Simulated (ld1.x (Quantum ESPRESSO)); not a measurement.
# Ac: pseudopotential generation (part 2 of 2)

The same run, continued: actinium (Ac, Z = 89), core [Xe] 4f14 5d10, reference valence 6s2 6p6 6d1 7s2 7p0, valence charge 11. Method: TM potential, PBE, scalar-relativistic, made with ld1.x (Quantum ESPRESSO) 7.5.

### Output of the test run (extracts), continued
```
     ---------------------- Testing the pseudopotential ----------------------

     Ac
     scalar relativistic calculation

     atomic number is 89.00   valence charge is 11.00
     dft =PBE   lsd =0 sic =0 latt =0  beta=0.20 tr2=1.0E-14
     mesh =1289 r(mesh) = 100.62127 xmin = -7.00 dx = 0.01250

     n l     nl             e AE (Ry)        e PS (Ry)    De AE-PS (Ry)
     1 0     6S   1( 1.00)       -3.72601       -3.69940       -0.02661  !
     2 1     6P   1( 6.00)       -2.16146       -2.14271       -0.01876  !
     3 2     6D   1( 1.00)       -0.69185       -0.68040       -0.01145  !
     2 0     7S   1( 2.00)       -0.72847       -0.78772        0.05925  !
     3 1     7P   1( 0.00)       -0.42901       -0.45394        0.02493  !

     eps = 3.9E-15  iter = 16

     Etot =  -51404.419176 Ry,  -25702.209588 Ha, -699392.752475 eV
     Etotps =  -116.026769 Ry,     -58.013384 Ha,   -1578.624607 eV
     dEtot_ae =       3.343038 Ry
     dEtot_ps =       3.333776 Ry,   Delta E=       0.009262 Ry

     Ekin =      13.479140 Ry,       6.739570 Ha,     183.393038 eV
     Encl =    -110.357820 Ry,     -55.178910 Ha,   -1501.494630 eV
     Ehrt =      40.600054 Ry,      20.300027 Ha,     552.391871 eV
     Ecxc =     -68.576138 Ry,     -34.288069 Ha,    -933.025892 eV
     (Ecc =     -57.928484 Ry,     -28.964242 Ha,    -788.157183 eV)
     Epseu=       8.827996 Ry,       4.413998 Ha,     120.111007 eV

     ---------------------- End of pseudopotential test ----------------------

     ---------------------- Testing the pseudopotential ----------------------

     Ac
     scalar relativistic calculation

     atomic number is 89.00   valence charge is 11.00
     dft =PBE   lsd =0 sic =0 latt =0  beta=0.20 tr2=1.0E-14
     mesh =1289 r(mesh) = 100.62127 xmin = -7.00 dx = 0.01250

     n l     nl             e AE (Ry)        e PS (Ry)    De AE-PS (Ry)
     1 0     6S   1( 2.00)       -3.16915       -3.19380        0.02465  !
     2 1     6P   1( 6.00)       -1.65929       -1.67300        0.01370  !
     3 2     6D   1( 1.00)       -0.29579       -0.30234        0.00655  !
     2 0     7S   1( 0.00)       -0.39042       -0.43694        0.04652  !
     3 1     7P   1( 2.00)       -0.16637       -0.16974        0.00337

     eps = 8.5E-15  iter = 19

     Etot =  -51407.334222 Ry,  -25703.667111 Ha, -699432.413693 eV
     Etotps =  -118.867194 Ry,     -59.433597 Ha,   -1617.270562 eV
     dEtot_ae =       0.427992 Ry
     dEtot_ps =       0.493351 Ry,   Delta E=      -0.065358 Ry

     Ekin =      12.965030 Ry,       6.482515 Ha,     176.398216 eV
     Encl =    -116.587089 Ry,     -58.293545 Ha,   -1586.248155 eV
     Ehrt =      45.305699 Ry,      22.652849 Ha,     616.415436 eV
     Ecxc =     -69.037038 Ry,     -34.518519 Ha,    -939.296754 eV
     (Ecc =     -57.928484 Ry,     -28.964242 Ha,    -788.157183 eV)
     Epseu=       8.486205 Ry,       4.243102 Ha,     115.460695 eV

     ---------------------- End of pseudopotential test ----------------------

     ---------------------- Testing the pseudopotential ----------------------

     Ac
     scalar relativistic calculation

     atomic number is 89.00   valence charge is 11.00
     dft =PBE   lsd =0 sic =0 latt =0  beta=0.20 tr2=1.0E-14
     mesh =1289 r(mesh) = 100.62127 xmin = -7.00 dx = 0.01250

     n l     nl             e AE (Ry)        e PS (Ry)    De AE-PS (Ry)
     1 0     6S   1( 2.00)       -2.92288       -2.95262        0.02974  !
     2 1     6P   1( 6.00)       -1.42566       -1.44541        0.01975  !
     3 2     6D   1( 2.00)       -0.13536       -0.14485        0.00949  !
     2 0     7S   1( 1.00)       -0.26757       -0.30526        0.03769  !
     3 1     7P   1( 0.00)       -0.07790       -0.08736        0.00947  !

     eps = 7.0E-15  iter = 17

     Etot =  -51407.633965 Ry,  -25703.816983 Ha, -699436.491911 eV
     Etotps =  -119.204070 Ry,     -59.602035 Ha,   -1621.853998 eV
     dEtot_ae =       0.128249 Ry
     dEtot_ps =       0.156474 Ry,   Delta E=      -0.028226 Ry

     Ekin =      13.165161 Ry,       6.582580 Ha,     179.121136 eV
     Encl =    -119.256924 Ry,     -59.628462 Ha,   -1622.573113 eV
     Ehrt =      47.613811 Ry,      23.806906 Ha,     647.818906 eV
     Ecxc =     -69.326883 Ry,     -34.663442 Ha,    -943.240300 eV
     (Ecc =     -57.928484 Ry,     -28.964242 Ha,    -788.157183 eV)
     Epseu=       8.600765 Ry,       4.300383 Ha,     117.019373 eV

     ---------------------- End of pseudopotential test ----------------------
```

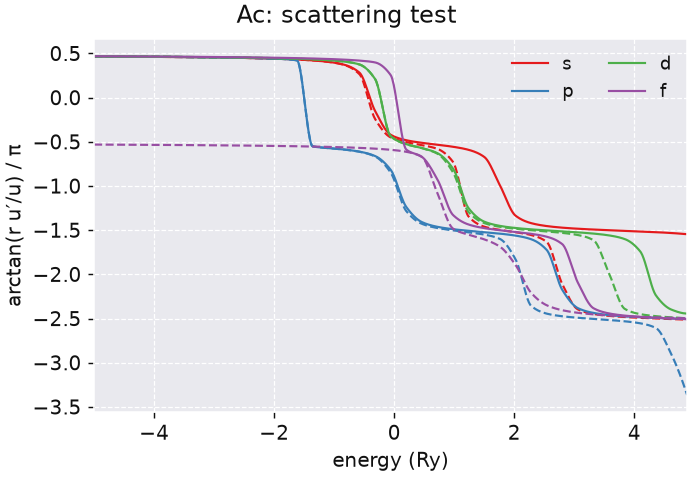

**Figure 1.** Unwrapped phase arctan(r u′/u) in units of π against energy, all-electron (solid) and pseudo (dashed); the pseudo phase is matched to the all-electron one at the reference energy. Here u = r R(r). A near-vertical step is a level narrower than the spacing of the points behind the curves.

- Ghost states: Going away from the reference energies, the phases part by more than π/2 in: s at about 1.1 Ry (above its reference energy, pseudo phase lower); p at about 2.1 Ry (above its reference energy, pseudo phase lower); d at about 3.6 Ry (above its reference energy, pseudo phase lower); f at about 2.1 Ry (above its reference energy, pseudo phase lower); f at about 0.0 Ry (below its reference energy, pseudo phase lower). Such a step is either a state that only one of the two atoms has or an ordinary level shifted in energy. The separate test gives: ghost state below the valence levels: f at -448.5 eV. The bound ghosts lie below the range of the plot.
- Range over which the phases agree within 0.05 rad: s: up to about -0.6 Ry; p: up to about -0.2 Ry; d: up to about 0.8 Ry; f: between about 0.3 and 0.6 Ry. The potential isn't sound: the pseudo-atom misses its own reference levels by up to 0.38 eV.

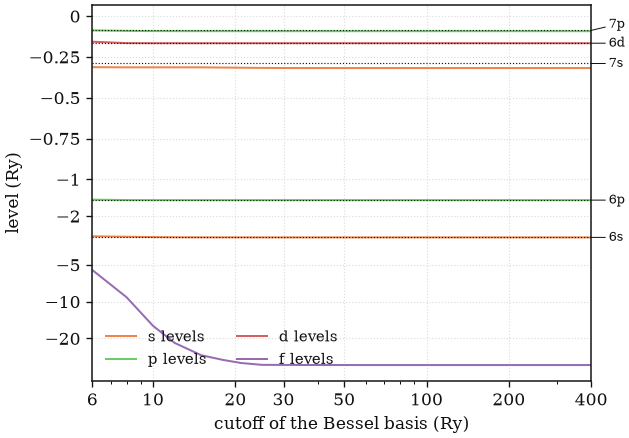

**Figure 2.** The pseudo-atom Hamiltonian at the reference potential is diagonalised in spherical Bessel functions (20 bohr box) up to the cutoff. Curves: the lowest levels of each channel that holds a bound state. Dotted lines: the all-electron valence levels.

- Ghost states: ghost state below the valence levels: f at -448.5 eV. A ghost is a state of the pseudo-atom that lies below a valence level of its channel, or is bound in a channel without one, and matches no all-electron valence level; bound levels above the valence ones can be real empty states. Not every valence level is met: 7s ends 0.028 Ry too low at the highest cutoff, where a miss can come from the basis as well as from the potential. In Ry: f -32.97.
- Onset of the ghost: the lowest f curve lies clearly below zero already at the lowest cutoff, 6 Ry, and ends at -32.97 Ry.
- All-electron valence levels: 6s: -2.98 Ry; 7s: -0.29 Ry; 6p: -1.48 Ry; 7p: -0.09 Ry; 6d: -0.17 Ry.

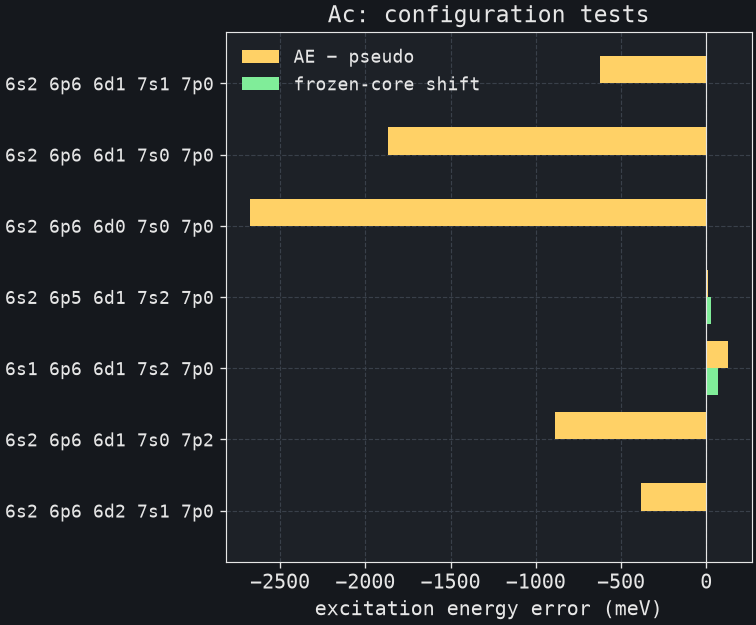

**Figure 3.** Errors, all-electron minus pseudo, of the energies of valence configurations relative to the unpolarised reference 6s2 6p6 6d1 7s2 7p0. The frozen-core shift is the all-electron excitation energy with the core held at its reference shape less the relaxed one.

- Worst configuration: 6s2 6p6 6d0 7s0 7p0 (charge +3): the error is -2679 meV on an all-electron energy of +34.59 eV relative to the reference, or 7.7 %. Note that the pseudo-atom misses its own reference levels by up to 0.38 eV.
- Configurations within 10 meV and within 50 meV: 1 and 1 of 7. The potential isn't sound: its ghost test gives ghost state below the valence levels: f at -448.5 eV.

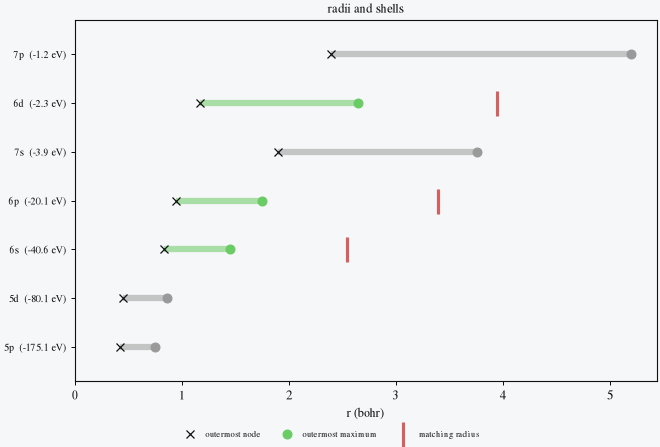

**Figure 4.** Outer shells of the all-electron reference atom: each bar runs from the outermost node (or the nucleus) to the outermost maximum of u(r); the tick is the radius chosen for the pseudo-wave. Shells without a tick have no pseudo-wave of their own. Levels, nodes and maxima are from ld1.x, scalar-relativistic.

- Radii against the shells: 6s: 2.55 bohr, outside the maximum; 6p: 3.40 bohr, outside the maximum; 6d: 3.95 bohr, outside the maximum.

Outcome of the run: generated, with a ghost state; the pseudo-atom misses its reference levels by up to 0.38 eV (7s, which has no pseudo-wave of its own); ld1.x warns of wrong node counts.

Cost: the calculation behind this took 3.7 s on one thread (processor not recorded).
